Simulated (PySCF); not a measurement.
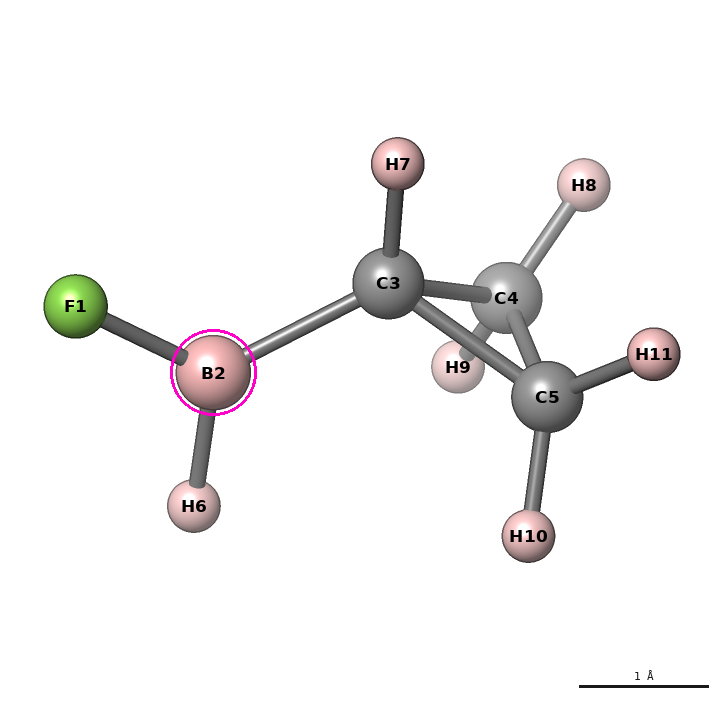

Orthographic view. Depth is shown by fading: the farther an atom, the more it takes the colour of the background. Computed geometry: PBE0-D3(BJ)/def2-SVP optimisation. No frequency run is at hand to confirm it as a minimum.

Which atoms are bonded to the circled atom?

The circled atom is B2; it is bonded to F1, C3, H6.

What is the shortest path along bonds from the circled atom to H10?

B2–C3–C5–H10, 3 bonds; through space the two are 2.77 Å apart.

Which atom is farthest from the viewer?

H9, 1.7 Å behind the mean position.

Of C3 and C4, which is nearer the viewer?

C3; the bond to C4 points away from the viewer, so it looks shorter than its 1.52 Å.

Timing: the PBE0-D3(BJ)/def2-SVP geometry optimisation behind this (11 atoms in its input) took 29 s (wall time) on one thread of Arm Neoverse V1, with a peak memory of 0.41 GiB. The host was shared with other jobs.
